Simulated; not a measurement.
A series of calculations on AlH₂OCl

### Relaxation

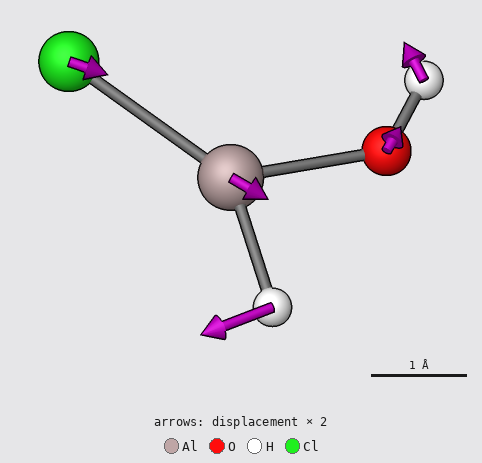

A relaxation of AlH₂OCl. The starting structure is drawn; purple arrows show the displacements, magnified 2 times. The two geometries are superimposed by the best rigid fit.

A ball-and-stick model, seen from a free direction.

The run was meant to prepare an end point of a later path (reaction) calculation, from a guessed geometry; whether the relaxed structure still is that end point isn't judged here.

Theory: RHF/cc-pVDZ. Set-up: no spin polarisation; force threshold 0.03 eV/Å; at most 50 steps.

Atoms of which element are displaced furthest, and by how much?

Hydrogen: up to 0.44 Å, against 0.23 Å for aluminium.

What did the optimiser do to the structure, and how much energy did it gain?

The energy falls by 0.600 eV in 6 geometry steps. Largest force component: 1.6 eV/Å at the start, 0.0048 eV/Å at the end. An H atom moves most after the best rigid fit: 0.44 Å. Largest moves by element: H 0.44 Å, Al 0.23 Å, Cl 0.22 Å, O 0.17 Å. Near-neighbour distances that change, for instance: Al–O 1.729 → 1.701 Å, Al–H 1.536 → 1.560 Å, Al–Cl 2.107 → 2.130 Å. Bond angles that change, for instance: O–Al–H 88.2° → 120.4°, H–Al–Cl 141.5° → 120.4°, O–Al–Cl 130.3° → 119.2°.

Limits of the set-up: Hartree-Fock leaves out electron correlation.

### Relaxation

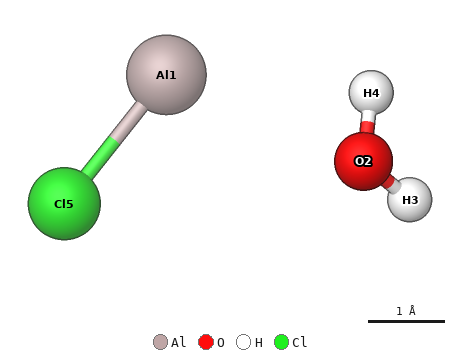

Starting structure of AlH₂OCl. The picture is a ball-and-stick view, seen at a tilt.

The run was meant to prepare an end point of a later path (reaction) calculation, from a guessed geometry; whether the relaxed structure still is that end point isn't judged here.

All numbers below come from RHF/cc-pVDZ.

Input file:
```yaml
crystal:
  periodic: [false, false, false]
  atoms:
    - { symbol: Al, position_ang: [-0.146041, -0.175976, -1.212847] }
    - { symbol: O, position_ang: [1.042809, 0.195435, 1.487888] }
    - { symbol: H, position_ang: [1.107373, -0.441205, 2.186095] }
    - { symbol: H, position_ang: [1.711334, -0.077715, 0.840857] }
    - { symbol: Cl, position_ang: [-2.269576, 0.218061, -0.819592] }
basis:
  gaussian: { orbitals: cc-pVDZ }
hamiltonian:
  xc: hf
relax:
  f_tol: 0.03
  max_steps: 50
```

Command:
```bash
dft run input.yaml --threads 1 --pin off --max-ram 2048MiB --backend cpu --events-out ev --progress --plain --runs-dir out
```

> Predict the outcome.

Over 13 accepted moves (15 points after the start) the energy falls by 7.58 kcal/mol. The largest force component goes from 1.1 to 0.0073 eV/Å. The line search rejected the trial steps at points 2, 12 of the run, counted from 0. H3 moves most after the best rigid fit: 0.98 Å. Largest moves by element: H 0.98 Å, Cl 0.86 Å, O 0.65 Å, Al 0.31 Å. Among the contacts that change: Al1–O2 2.974 → 2.254 Å, Al1–Cl5 2.195 → 2.254 Å, O2–H4 0.970 → 0.948 Å, O2–H3 0.947 → 0.951 Å. New bonds form, among them: Al1–O2 (2.97 → 2.25 Å). Bond angles that change, for instance: H3–O2–H4 104.8° → 108.9°. The run took 13 s on 1 thread of Arm Neoverse V2, with other jobs on the host, peak memory 0.12 GiB.

Final geometry:

```xyz
5

Al    0.1101   -0.0059   -1.1851
O     0.9647   -0.0694    0.8995
H     0.3741   -0.0843    1.6449
H     1.8554   -0.1650    1.2105
Cl   -1.8584    0.0432   -0.0875
```

After the run, drawn alike:

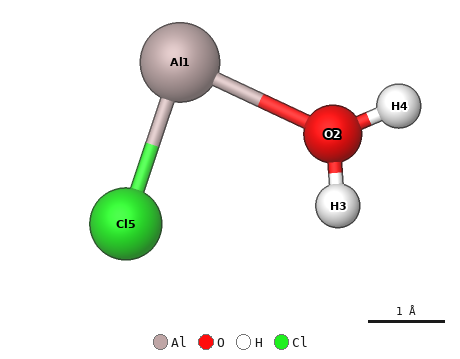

Limits of the set-up: the start holds two separate molecules, 2.8 Å apart at their closest, whose relative position is a soft coordinate and is computed without a dispersion correction; Hartree-Fock leaves out electron correlation.

### Path

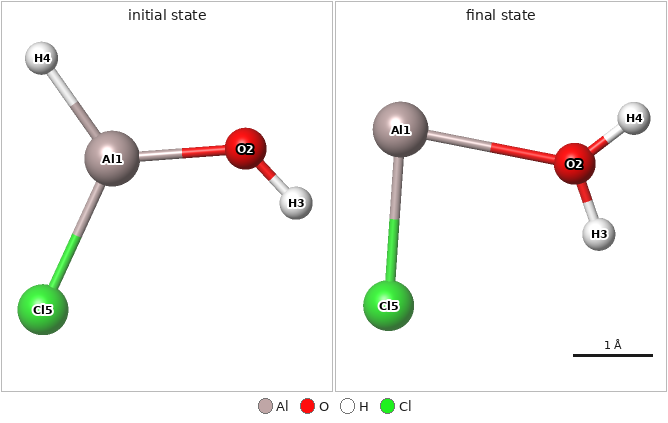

The two relaxed end points of a path for AlH2OCl. Style: ball-and-stick. Shown face on.

These are results of RHF/cc-pVDZ, not measurements.

Settings: 5 movable images; climbing image; force threshold 0.05 eV/Å; iteration limit 60.

Start:
```xyz
5

Al    0.4925   -0.0065    0.0432
O     0.6754   -0.1551    1.7282
H     0.0003   -0.2418    2.3813
H     1.7442    0.1274   -0.8777
Cl   -1.4665   -0.0054   -0.7926
```

End:
```xyz
5

Al    0.1287    0.1428   -1.1759
O     0.9576   -0.0485    0.9112
H     0.3610   -0.1893    1.6385
H     1.8491   -0.0941    1.2312
Cl   -1.8505   -0.0924   -0.1226
```

What barrier does the band find between them, and by what path?

The energy climbs by 86.4 kcal/mol to image 3 and then falls by 56.3 kcal/mol, so the end point sits at +30.1 kcal/mol. A hydrogen atom shifts from one atom to another. Breaking: Al1–H4 (1.56 → 1.71 at the top → 2.97 Å). Forming: O2–H4 (2.83 → 1.35 at the top → 0.95 Å). The band is converged. At the top, the vibrational analysis gives one imaginary mode (1971i cm⁻¹), as a transition state must have.

Energies of the converged images:

```tsv
image	path (Å)	E (kcal/mol)
0	0.00	0.0
1	0.65	5.8
2	1.30	36.8
3	1.94	86.4
4	2.54	43.3
5	3.14	32.2
6	3.73	30.1
```

The geometry at the top of the path:

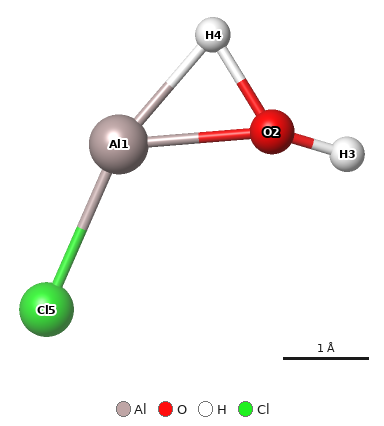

Limits of the set-up: Hartree-Fock leaves out electron correlation.
